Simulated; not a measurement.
**AsPt: what a guessed cell relaxes into**

The task: take a trial cell of AsPt to zero force and stress, then test the end with a random kick.

Computed with an electronic-structure code (DFT PBE, scalar-relativistic, plane waves, PAW, unless a step's input says otherwise).

## (1) The starting structure

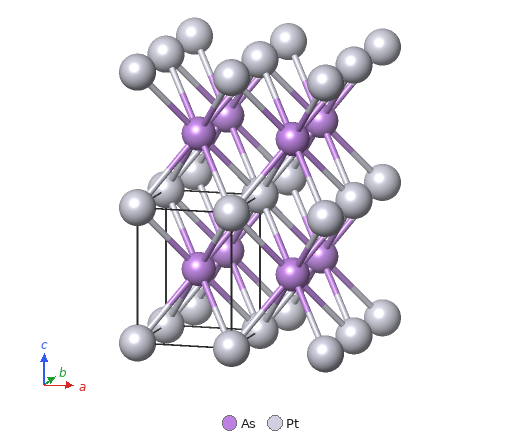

The starting structure, seen slightly off an axis (arsenic purple, platinum light grey). 2×2×2 cells are drawn. Atoms on the faces are drawn again on the opposite ones.

As a file:

```
As Pt
1.0
     3.04295    0.00000    0.00000
     0.00000    3.04295    0.00000
     0.00000    0.00000    4.27502
As Pt
1 1
Direct
  0.50000 0.50000 0.50000
  0.00000 0.00000 0.00000
```

A structure generator made this guess: species swapped into a database cell of TiAg (P4/mmm, No. 123), with As on the Ti sites and Pt on the Ag sites. The dimensions are guesses.

## (2) Probe: one point on a coarse mesh

File input.yaml:

```yaml
crystal:
  lattice:
    - [3.0429468, 0.0, 0.0]
    - [0.0, 3.0429468, 0.0]
    - [0.0, 0.0, 4.27501542]
  atoms:
    - { symbol: As, position: [0.5, 0.5, 0.5] }
    - { symbol: Pt, position: [0.0, 0.0, 0.0] }
basis:
  ecutwfc: 420
kpoints:
  mp_grid: { grid: [6, 6, 4] }
hamiltonian:
  xc: pbe
scf:
  occupations: { method: gaussian, width: 0.1 }
  lower_state_search: "off"
output:
  forces: true
  stress: true
  eigenvalues: true
```

Run with:

```console
dft run input.yaml --threads 1 --pin off --max-ram 2048MiB --backend cpu --events-out ev --progress --plain --runs-dir out
```

The program printed (excerpt; [...] marks lines left out):

```text
[...]
SCF converged after 7 iterations
Free energy (F): -17378.614055 eV
[...]
E sigma→0 (E₀):  -17378.610160 eV
Entropy (-TS):   -0.007789 eV (-3.894 meV/atom)
Fermi energy:    14.044501 eV
[...]
--- Forces (eV/Å), atoms counted from 1 ---
  atom   1  As     0.00000000    -0.00000000     0.00000000
  atom   2  Pt    -0.00000000     0.00000000     0.00000000
[...]
--- Stress (GPa, compression-positive) ---
      -15.529971      -0.000000      -0.000000
       -0.000000     -15.529971       0.000000
       -0.000000       0.000000     -21.069144
  P = ⅓ Tr σ = -17.3764 GPa (-173.764 kbar)
--- Band table (eV; the first three rows and the last of 30) ---
  k-point 0: bands = ["-83.5528", "-37.7743", "-37.7480", "-37.7480", "-22.3251", "-22.3081", "-22.2954", "-22.2954", "-22.2941", "1.0792", "9.9125", "10.3587", "11.2090", "12.5907", "12.5907", "13.3138", "14.0601", "16.3928", "16.3928", "22.8585", "23.3550"]
[...]
```

It took 1.5 s on 1 thread of Arm Neoverse V2, shared host; peak memory 0.3 GiB.

The probe gives pressure -17.4 GPa, largest force 0.00 eV/Å, gap on this mesh none (metal). A guess like this is first relaxed loosely on the coarse mesh.

## (3) A loose first relaxation

Changes to input.yaml since step 2:

```diff
@@ -21 +21,6 @@
   eigenvalues: true
+relax:
+  adjacent_minimum: "off"
+  f_tol: 0.04
+  max_steps: 70
+  cell: { stress_tol: 0.4 }
```

Run with:

```console
dft run input.yaml --threads 1 --pin off --max-ram 2048MiB --backend cpu --events-out ev --progress --plain --runs-dir out
```

The program printed:

```text
Warning: RAYON_NUM_THREADS=1 ignored (pool sized by the plan → 1); use --threads N
Engine: dft, aarch64-unknown-linux-gnu
Pseudopotentials: kind: paw
Pseudopotential: As, paw, valence charge 15, recommended cutoff 420 eV (normal), As.paw
Pseudopotential: Pt, paw, valence charge 18, recommended cutoff 420 eV (normal), Pt.paw
Functional definition: PBE
  parameter kappa = 0.804
  parameter beta = 0.06672455060314922
  exchange = pbe_x(kappa = kappa, mu = beta*pi^2/3)
  correlation = pbe_c(beta = beta)
Crystal: 2 atoms, lattice volume = 39.585 Å³
Basis set: ecut = 420 eV, 775 PW (Γ), exchange–correlation on 48×48×60 points (8 copies of the dense FFT grid, shifted against one another)
Bands: 21, of which v1, the nominal top of the filled ones, is band 17 counted from 1 (16 counted from 0)
Symmetry: 16 space group operations
Space group: P4/mmm (ITA 123), of the structure as read, at distance tolerance 3.4e-5 Å
k-points: 30 of 144
Non-local potential: As, projectors of the file, l = 0: 2, l = 1: 2, l = 2: 3, l = 3: 1
Non-local potential: Pt, projectors of the file, l = 0: 3, l = 1: 2, l = 2: 2, l = 3: 1
PAW form: soft (Blöchl's): semilocal exchange-correlation on the pseudo side does not see the compensation charge
PAW one-centre angular grid: As, 590 points (default); XC on 64 Gauss nodes
PAW one-centre angular grid: Pt, 590 points (default); XC on 64 Gauss nodes
Initial density: superposition of atomic densities (neutral atoms: chi_scale 0, normalization atom), corrected by the library's trained network
Initial wavefunctions: pseudopotential atomic-orbital guess
Functional: x = pbe(κ = 0.804, μ = 0.2195149727645171), c = pbe(β = 0.06672455060314922)
SCF iter   1: F=—  HF=-17378.615899 eV  |F-HF|=—  |Δ(HF+E_count)|=         —  Δρ=5.12e-3  dr2=1.43e-2  ethr=1.77e-3  ⟨swp⟩=4.9  Hψ=2547  notcnv=0
preconditioner: auto → Kerker (q_TF=auto, 2.647 Å⁻¹)  [metal: Δε(μ)=0.035 eV  Ē_g=8.417 eV  σ=0.100 eV  W_gap=0.20  n_scr=14 (ndim 8)  ℏωp=22.9 eV  f_vac=0.000  D(μ)=1.59/eV (n_scr^D=14)]
SCF iter   2: F=—  HF=-17378.615178 eV  |F-HF|=—  |Δ(HF+E_count)|=   7.21e-4  Δρ=2.89e-3  dr2=5.88e-3  ethr=4.35e-5  ⟨swp⟩=1.2  Hψ=876  notcnv=0
SCF iter   3: F=—  HF=-17378.614146 eV  |F-HF|=—  |Δ(HF+E_count)|=   1.03e-3  Δρ=5.16e-4  dr2=3.15e-4  ethr=1.78e-5  ⟨swp⟩=1.1  Hψ=622  notcnv=0
SCF iter   4: F=—  HF=-17378.614065 eV  |F-HF|=—  |Δ(HF+E_count)|=   8.14e-5  Δρ=2.55e-4  dr2=3.35e-5  ethr=9.55e-7  ⟨swp⟩=2.0  Hψ=914  notcnv=0
SCF iter   5: F=—  HF=-17378.614054 eV  |F-HF|=—  |Δ(HF+E_count)|=   1.07e-5  Δρ=8.80e-5  dr2=2.96e-6  ethr=1.01e-7  ⟨swp⟩=2.2  Hψ=934  notcnv=0
SCF iter   6: F=—  HF=-17378.614055 eV  |F-HF|=—  |Δ(HF+E_count)|=   3.41e-7  Δρ=2.25e-5  dr2=2.72e-7  ethr=8.97e-9  ⟨swp⟩=2.1  Hψ=837  notcnv=0
SCF iter   7: F=-17378.614055 eV  HF=-17378.614055 eV  |F-HF|=4.63e-9  |Δ(HF+E_count)|=  8.80e-10  Δρ=7.25e-6  dr2=2.38e-8  ethr=3.03e-10  ⟨swp⟩=5.3  Hψ=2243  notcnv=0
SCF 1 converged in 7 iterations: F = -17378.614055 eV  dr2 = 2.38e-8
relax step   1: F+E_penalty+E_count = -17378.61405463 eV  Δ(F+E_penalty+E_count) = +0.000e0 eV  max|allowed force component| = 7.001e-30 eV/Å  Δτ_max = 0.0000 Å  P = -17.376 GPa  Ω = 39.585 Å³  (7 SCF iters, dr2 threshold 1.00e-7 eV, accepted)
Crystal: 2 atoms, lattice volume = 35.103 Å³
Basis set: ecut = 420 eV, 673 PW (Γ), exchange–correlation on 48×48×60 points (8 copies of the dense FFT grid, shifted against one another)
Initial density: handed on by an earlier stage of this run
Initial wavefunctions: those handed on with the density
iter 1 solved again at ethr=2.53e-4 eV; its pass at ethr=3.10e-3 eV (dr2=8.36e-2 eV) is discarded
SCF iter   1: F=—  HF=-17379.007494 eV  |F-HF|=—  |Δ(HF+E_count)|=         —  Δρ=1.09e-2  dr2=8.37e-2  ethr=2.53e-4  ⟨swp⟩=1.0  Hψ=3347  notcnv=0
preconditioner: auto → Kerker (q_TF=auto, 2.700 Å⁻¹)  [metal: Δε(μ)=0.027 eV  Ē_g=9.217 eV  σ=0.100 eV  W_gap=0.15  n_scr=14 (ndim 8)  ℏωp=24.3 eV  f_vac=0.000  D(μ)=1.34/eV (n_scr^D=6)]
SCF iter   2: F=—  HF=-17378.992974 eV  |F-HF|=—  |Δ(HF+E_count)|=   1.45e-2  Δρ=2.99e-3  dr2=4.46e-3  ethr=2.53e-4  ⟨swp⟩=1.8  Hψ=726  notcnv=0
SCF iter   3: F=—  HF=-17378.992485 eV  |F-HF|=—  |Δ(HF+E_count)|=   4.89e-4  Δρ=1.64e-3  dr2=9.05e-4  ethr=1.35e-5  ⟨swp⟩=2.1  Hψ=952  notcnv=0
SCF iter   4: F=—  HF=-17378.992376 eV  |F-HF|=—  |Δ(HF+E_count)|=   1.09e-4  Δρ=3.00e-4  dr2=6.09e-5  ethr=2.74e-6  ⟨swp⟩=2.8  Hψ=1094  notcnv=0
SCF iter   5: F=—  HF=-17378.992336 eV  |F-HF|=—  |Δ(HF+E_count)|=   3.98e-5  Δρ=1.62e-4  dr2=1.76e-5  ethr=1.85e-7  ⟨swp⟩=2.1  Hψ=877  notcnv=0
SCF iter   6: F=—  HF=-17378.992334 eV  |F-HF|=—  |Δ(HF+E_count)|=   1.79e-6  Δρ=5.37e-5  dr2=1.42e-6  ethr=5.34e-8  ⟨swp⟩=2.3  Hψ=910  notcnv=0
SCF iter   7: F=-17378.992334 eV  HF=-17378.992334 eV  |F-HF|=7.18e-8  |Δ(HF+E_count)|=   3.35e-7  Δρ=1.36e-5  dr2=5.23e-8  ethr=6.06e-10  ⟨swp⟩=5.0  Hψ=2689  notcnv=0
SCF 2 converged in 7 iterations: F = -17378.992334 eV  dr2 = 5.23e-8
relax step   2: F+E_penalty+E_count = -17378.99233370 eV  Δ(F+E_penalty+E_count) = -3.783e-1 eV  max|allowed force component| = 3.020e-31 eV/Å  Δτ_max = 0.0000 Å  P = -7.054 GPa  Ω = 35.103 Å³  energy of the carried Pulay correction = +9.965e-4 eV  (7 SCF iters, dr2 threshold 2.00e-7 eV, accepted)
Crystal: 2 atoms, lattice volume = 32.864 Å³
Basis set: ecut = 420 eV, 633 PW (Γ), exchange–correlation on 48×48×60 points (8 copies of the dense FFT grid, shifted against one another)
iter 1 solved again at ethr=6.69e-5 eV; its pass at ethr=3.10e-3 eV (dr2=2.21e-2 eV) is discarded
SCF iter   1: F=—  HF=-17379.078820 eV  |F-HF|=—  |Δ(HF+E_count)|=         —  Δρ=7.45e-3  dr2=2.15e-2  ethr=6.69e-5  ⟨swp⟩=2.0  Hψ=3489  notcnv=0
preconditioner: auto → Kerker (q_TF=auto, 2.730 Å⁻¹)  [metal: Δε(μ)=0.063 eV  Ē_g=9.775 eV  σ=0.100 eV  W_gap=0.34  n_scr=14 (ndim 8)  ℏωp=25.1 eV  f_vac=0.000  D(μ)=1.18/eV (n_scr^D=6)]
SCF iter   2: F=—  HF=-17379.075402 eV  |F-HF|=—  |Δ(HF+E_count)|=   3.42e-3  Δρ=3.64e-3  dr2=2.42e-3  ethr=6.51e-5  ⟨swp⟩=1.1  Hψ=643  notcnv=0
SCF iter   3: F=—  HF=-17379.075090 eV  |F-HF|=—  |Δ(HF+E_count)|=   3.11e-4  Δρ=1.46e-3  dr2=5.27e-4  ethr=7.35e-6  ⟨swp⟩=1.1  Hψ=670  notcnv=0
SCF iter   4: F=—  HF=-17379.075007 eV  |F-HF|=—  |Δ(HF+E_count)|=   8.30e-5  Δρ=3.00e-4  dr2=4.88e-5  ethr=1.60e-6  ⟨swp⟩=2.2  Hψ=924  notcnv=0
SCF iter   5: F=—  HF=-17379.074983 eV  |F-HF|=—  |Δ(HF+E_count)|=   2.43e-5  Δρ=2.03e-4  dr2=1.72e-5  ethr=1.48e-7  ⟨swp⟩=2.1  Hψ=851  notcnv=0
SCF iter   6: F=—  HF=-17379.074980 eV  |F-HF|=—  |Δ(HF+E_count)|=   2.73e-6  Δρ=3.40e-5  dr2=3.99e-7  ethr=5.21e-8  ⟨swp⟩=2.3  Hψ=814  notcnv=0
SCF iter   7: F=-17379.074980 eV  HF=-17379.074980 eV  |F-HF|=5.63e-8  |Δ(HF+E_count)|=   1.41e-7  Δρ=9.57e-6  dr2=3.39e-8  ethr=6.06e-10  ⟨swp⟩=5.1  Hψ=2797  notcnv=0
SCF 3 converged in 7 iterations: F = -17379.074980 eV  dr2 = 3.39e-8
relax step   3: F+E_penalty+E_count = -17379.07498012 eV  Δ(F+E_penalty+E_count) = -8.265e-2 eV  max|allowed force component| = 1.140e-31 eV/Å  Δτ_max = 0.0000 Å  P = +2.423 GPa  Ω = 32.864 Å³  energy of the carried Pulay correction = +1.521e-3 eV  (7 SCF iters, dr2 threshold 2.00e-7 eV, accepted)
[... 11 lines left out ...]
relax step   4: F+E_penalty+E_count = -17379.12206189 eV  Δ(F+E_penalty+E_count) = -4.708e-2 eV  max|allowed force component| = 1.479e-31 eV/Å  Δτ_max = 0.0000 Å  P = +4.432 GPa  Ω = 32.501 Å³  energy of the carried Pulay correction = +1.575e-3 eV  (6 SCF iters, dr2 threshold 2.00e-7 eV, accepted)
[... 12 lines left out ...]
relax step   5: F+E_penalty+E_count = -17379.15347979 eV  Δ(F+E_penalty+E_count) = -3.142e-2 eV  max|allowed force component| = 1.972e-31 eV/Å  Δτ_max = 0.0000 Å  P = +1.077 GPa  Ω = 33.177 Å³  energy of the carried Pulay correction = +1.371e-3 eV  (6 SCF iters, dr2 threshold 2.00e-7 eV, accepted)
[... 12 lines left out ...]
relax step   6: F+E_penalty+E_count = -17379.16339554 eV  Δ(F+E_penalty+E_count) = -9.916e-3 eV  max|allowed force component| = 1.233e-31 eV/Å  Δτ_max = 0.0000 Å  P = +0.355 GPa  Ω = 33.349 Å³  energy of the carried Pulay correction = +1.304e-3 eV  (6 SCF iters, dr2 threshold 2.00e-7 eV, accepted)
[... 12 lines left out ...]
relax step   7: F+E_penalty+E_count = -17379.16328175 eV  Δ(F+E_penalty+E_count) = +1.138e-4 eV  max|allowed force component| = 3.944e-31 eV/Å  Δτ_max = 0.0000 Å  P = +0.138 GPa  Ω = 33.415 Å³  energy of the carried Pulay correction = +1.277e-3 eV  (6 SCF iters, dr2 threshold 2.00e-7 eV, rejected (line search))
[... 11 lines left out ...]
relax step   8: F+E_penalty+E_count = -17379.16373987 eV  Δ(F+E_penalty+E_count) = -3.443e-4 eV  max|allowed force component| = 1.966e-30 eV/Å  Δτ_max = 0.0000 Å  P = -0.007 GPa  Ω = 33.434 Å³  energy of the carried Pulay correction = +1.278e-3 eV  (6 SCF iters, accepted)
Basis set: ecut = 420 eV, 659 PW (Γ), exchange–correlation on 48×48×48 points (8 copies of the dense FFT grid, shifted against one another)
Initial wavefunctions: pseudopotential atomic-orbital guess (no wavefunctions were taken with the density)
iter 1 solved again at ethr=1.08e-8 eV; its pass at ethr=3.10e-3 eV (dr2=3.58e-6 eV) is discarded
SCF iter   1: F=—  HF=-17379.162893 eV  |F-HF|=—  |Δ(HF+E_count)|=         —  Δρ=2.91e-4  dr2=3.55e-6  ethr=1.08e-8  ⟨swp⟩=3.1  Hψ=4340  notcnv=0
preconditioner: auto → none  [insulator: Δε(μ)=0.239 eV  Ē_g=9.832 eV  σ=0.100 eV  W_gap=0.65  n_scr=6 (ndim 8)  ℏωp=24.9 eV  f_vac=0.000  D(μ)=1.10/eV (n_scr^D=6)  ε∞_Penn≈7.4]
SCF iter   2: F=—  HF=-17379.162893 eV  |F-HF|=—  |Δ(HF+E_count)|=   6.06e-7  Δρ=1.38e-4  dr2=7.14e-7  ethr=1.08e-8  ⟨swp⟩=2.5  Hψ=1098  notcnv=0
SCF iter   3: F=—  HF=-17379.162896 eV  |F-HF|=—  |Δ(HF+E_count)|=   2.38e-6  Δρ=2.38e-5  dr2=2.19e-8  ethr=2.16e-9  ⟨swp⟩=2.2  Hψ=1009  notcnv=0
iter 4 did not close the SCF: its close was put off for the readings that it lacked (scf_convergence_deferred on its scf_iter line)
SCF iter   4: F=-17379.162896 eV  HF=-17379.162896 eV  |F-HF|=2.07e-9  |Δ(HF+E_count)|=   9.11e-8  Δρ=3.98e-6  dr2=1.01e-9  ethr=6.63e-11  ⟨swp⟩=2.0  Hψ=1058  notcnv=0
iter 5 did not close the SCF: its close was put off for the readings that it lacked (scf_convergence_deferred on its scf_iter line)
SCF iter   5: F=-17379.162896 eV  HF=-17379.162896 eV  |F-HF|=3.64e-11  |Δ(HF+E_count)|=   2.22e-9  Δρ=6.56e-7  dr2=4.26e-11  ethr=3.07e-12  ⟨swp⟩=2.0  Hψ=993  notcnv=0
SCF iter   6: F=-17379.162896 eV  HF=-17379.162896 eV  |F-HF|=3.64e-12  |Δ(HF+E_count)|=  4.37e-11  Δρ=1.08e-7  dr2=1.88e-12  ethr=1.00e-12  ⟨swp⟩=2.0  Hψ=1873  notcnv=0
SCF 9 converged in 6 iterations: F = -17379.162896 eV  dr2 = 1.88e-12
relax step   9: F+E_penalty+E_count = -17379.16289580 eV  Δ(F+E_penalty+E_count) = +8.441e-4 eV  max|allowed force component| = 2.702e-30 eV/Å  Δτ_max = 0.0000 Å  P = -0.010 GPa  Ω = 33.434 Å³  stress off target by 1.96e-2 GPa  SCF on the basis re-selected at this cell (its energy is not comparable with the rows above)  (6 SCF iters)
basis re-selected at this cell: Δ(F+E_penalty+E_count) = +8.441e-4 eV, ΔP = -0.004 GPa vs the last step (what re-selecting the basis moved, of the pressure what is left beyond the Pulay correction that the steps carried, after the strain that the cell walked since its last selection, with what the two solves' SCF thresholds leave and, on support functions, any second-order correction that the steps lacked; it is no measure of the basis error at this ecutwfc). The dense FFT grid was sized anew with the basis: this SCF ran on 24×24×24 points, the steps before it on 24×24×30, so part of this shift can come from that change (see relax.cell in the input reference). This SCF's stress stands 1.96e-2 GPa from its target on what of the cell is left free (relax.cell.stress_tol is 4.00e-1 GPa) and its largest allowed force component is 2.70e-30 eV/Å (relax.f_tol is 4.00e-2 eV/Å): within both
SCF converged after 6 iterations
Free energy (F): -17379.162896 eV
Harris-Foulkes:  -17379.162896 eV  (|F-HF|=3.64e-12)
Internal energy: -17379.157414 eV  (E = F + TS)
E sigma→0 (E₀):  -17379.160155 eV
Entropy (-TS):   -0.005482 eV (-2.741 meV/atom)
Fermi energy:    17.792882 eV
--- Per-component energies (eV) ---
  E_band       = -353.780495
  E_kinetic    = 741.117747
  E_local      = -2956.794834  (includes V_loc(G=0)·N_el)
  E_nonlocal   = -469.378735
  E_hartree    = 1384.938056
  E_xc         = -341.241331
  E_vxc        = -382.338022  (∫ρ·V_xc dr)
  E_paw        = -11289.132199  (= ΣΔE_a)
  E_vpaw       = -56.262925  (= ΣTr[D̂ρ^β])
  E_aug_tail   = 0.000199  (compensation charges beyond the density's cutoff)
  E_ewald      = -4448.666318
  E_smearing   = -0.005482  (= −TS)
  E_closure    = 0.000000  (closes the sum)
  Σ components = -17379.162896   (vs F -17379.162896, Δ=0.00e0)
--- Forces (eV/Å), atoms counted from 1 ---
  atom   1  As    -0.00000000     0.00000000     0.00000000
  atom   2  Pt    -0.00000000    -0.00000000     0.00000000
  max |Σ_I F_I| component: 5.64e-30 eV/Å
--- Stress (GPa, compression-positive) ---
       -0.005683       0.000000      -0.000000
        0.000000      -0.005683       0.000000
       -0.000000       0.000000      -0.019631
  P = ⅓ Tr σ = -0.0103 GPa (-0.103 kbar)
--- Band table (eV; the first three rows and the last of 30) ---
  k-point 0: bands = ["-80.3772", "-34.6276", "-34.6276", "-34.5974", "-18.5246", "-18.5142", "-18.5026", "-18.5022", "-18.5022", "3.6594", "13.2225", "13.2858", "15.6248", "15.6248", "15.8935", "16.8593", "18.4441", "18.4441", "19.6876", "26.8448", "26.9600"]
  k-point 1: bands = ["-80.3770", "-34.6267", "-34.6267", "-34.6097", "-18.5243", "-18.5095", "-18.5029", "-18.5029", "-18.5024", "4.3827", "11.6947", "13.3780", "14.7205", "14.7205", "15.6434", "15.9309", "20.1686", "20.1686", "22.8260", "25.6307", "27.9588"]
  k-point 2: bands = ["-80.3767", "-34.6259", "-34.6259", "-34.6220", "-18.5241", "-18.5049", "-18.5036", "-18.5036", "-18.5022", "5.5435", "9.4245", "13.5447", "14.1540", "14.1540", "15.9687", "16.2633", "22.1332", "22.1332", "24.3812", "24.6648", "26.2071"]
  k-point 29: bands = ["-80.3735", "-34.6811", "-34.6811", "-34.6102", "-18.5134", "-18.5090", "-18.5090", "-18.4936", "-18.4925", "8.8969", "11.2630", "11.2630", "11.3180", "16.5606", "16.9438", "20.0198", "20.0573", "20.0573", "20.3150", "20.3150", "21.0242"]
--- Relaxed structure (8 steps of the walk, 7 accepted, 1 SCFs on fresh bases) ---
  F+E_penalty+E_count = -17379.16289580 eV   max|allowed force component| = 2.702e-30 eV/Å   (the final SCF, on the basis selected at the relaxed cell)
  cell:  # Å, volume = 33.4339 Å³
    - [3.1405804055700726, -8.597972426103524e-35, 5.2232681881503054e-33]
    - [1.2896958639155288e-33, 3.1405804055700726, -1.2896958639155286e-34]
    - [8.062888227055976e-33, -1.8118850140098099e-34, 3.3897509244451483]
  atoms:
    - { symbol: As, position: [0.49999999999999994, 0.49999999999999994, 0.5] }
    - { symbol: Pt, position: [-1.2779349697424002e-33, 1.0238530057178096e-34, -1.3995893950916892e-36] }
```

Wall time 15 s (1 thread of Arm Neoverse V2, shared host); peak memory 0.31 GiB.

Step by step:

```
step  energy from step 1 (eV/cell)  largest force component (eV/Å)  pressure (GPa)  volume (Å³)
   1                        0.0000                          0.0000          -17.38        39.58
   2                       -0.3783                          0.0000           -7.05        35.10
   3                       -0.4609                          0.0000            2.42        32.86
   4                       -0.5080                          0.0000            4.43        32.50
   5                       -0.5394                          0.0000            1.08        33.18
   6                       -0.5493                          0.0000            0.35        33.35
   7                       -0.5492                          0.0000            0.14        33.42
   8                       -0.5497                          0.0000           -0.01        33.43
   9                       -0.5488                          0.0000           -0.01        33.43
```

Step 1 is the start. Step 9 repeats the geometry before it on a plane-wave basis chosen anew for that cell, so its energy need not be comparable with the rows above. Step 7 was tried and not accepted.

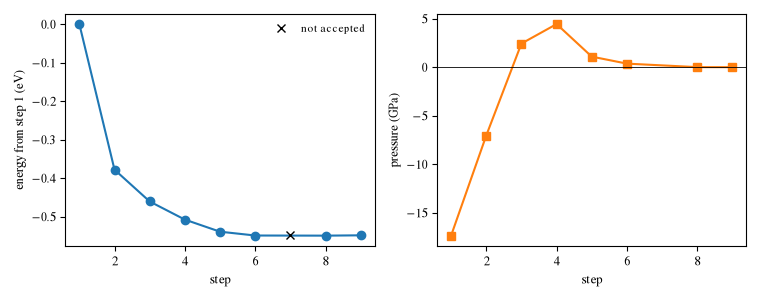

Energy and pressure along the relaxation.

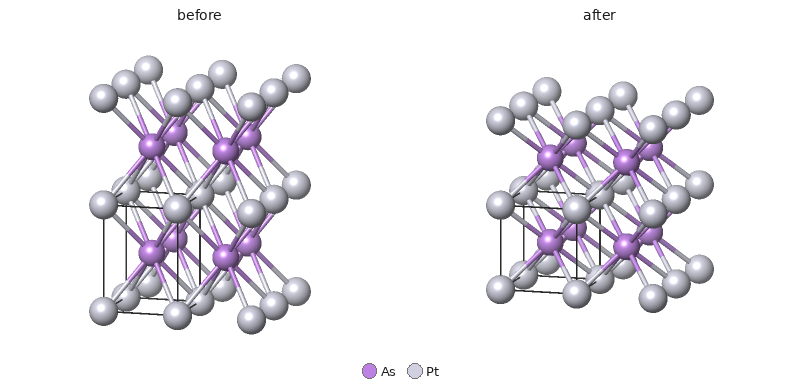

The structure before (left) and after (right) the relaxation, drawn at the same scale.

|  | before | after | change |
| --- | --- | --- | --- |
| a (Å) | 3.043 | 3.141 | +3.2 % |
| b (Å) | 3.043 | 3.141 | +3.2 % |
| c (Å) | 4.275 | 3.390 | -20.7 % |
| volume (Å³/atom) | 19.79 | 16.72 | -15.5 % |
| shortest distance (Å) | 3.033 | 2.794 | -7.9 % |
| space group (0.01 Å) | P4/mmm | P4/mmm | same |

The run keeps the 16 symmetry operations of the start, so it could not have lowered the symmetry.

## (4) Another rough relaxation

The end of the coarse run is made exact in the group found at a tolerance of 0.06 Å and reduced to its primitive cell.

Changes to input.yaml since step 3:

```diff
@@ -2,5 +2,5 @@
   lattice:
-    - [3.0429468, 0.0, 0.0]
-    - [0.0, 3.0429468, 0.0]
-    - [0.0, 0.0, 4.27501542]
+    - [3.1405804056, 0.0, 0.0]
+    - [0.0, 3.1405804056, 0.0]
+    - [0.0, 0.0, 3.3897509244]
   atoms:
@@ -11,3 +11,3 @@
 kpoints:
-  mp_grid: { grid: [6, 6, 4] }
+  mp_grid: { grid: [6, 6, 6] }
 hamiltonian:
```

Run with:

```console
dft run input.yaml --threads 1 --pin off --max-ram 2048MiB --backend cpu --events-out ev --progress --plain --runs-dir out
```

The program printed (excerpt; [...] marks lines left out):

```text
[...]
relax step   4: F+E_penalty+E_count = -17379.18098991 eV  Δ(F+E_penalty+E_count) = +7.736e-5 eV  max|allowed force component| = 7.396e-32 eV/Å  Δτ_max = 0.0000 Å  P = -0.063 GPa  Ω = 33.263 Å³  stress off target by 6.91e-2 GPa  SCF on the basis re-selected at this cell (its energy is not [...]
SCF converged after 6 iterations
Free energy (F): -17379.180990 eV
[...]
E sigma→0 (E₀):  -17379.179978 eV
[...]
  F+E_penalty+E_count = -17379.18098991 eV   max|allowed force component| = 7.396e-32 eV/Å   (the final SCF, on the basis selected at the relaxed cell)
  cell:  # Å, volume = 33.2629 Å³
    - [3.188023844138476, 1.8775342231343959e-34, 0.0]
    - [1.8775342231343959e-34, 3.188023844138476, 0.0]
    - [0.0, 0.0, 3.2727861913307295]
  atoms:
    - { symbol: As, position: [0.5, 0.5, 0.5] }
    - { symbol: Pt, position: [-1.53310033151284e-35, 2.874563121586575e-36, 0.0] }
```

It took 6.8 s on 1 thread of Arm Neoverse V2, shared host; peak memory 0.31 GiB.

(Part 1 of 4 ends here.)
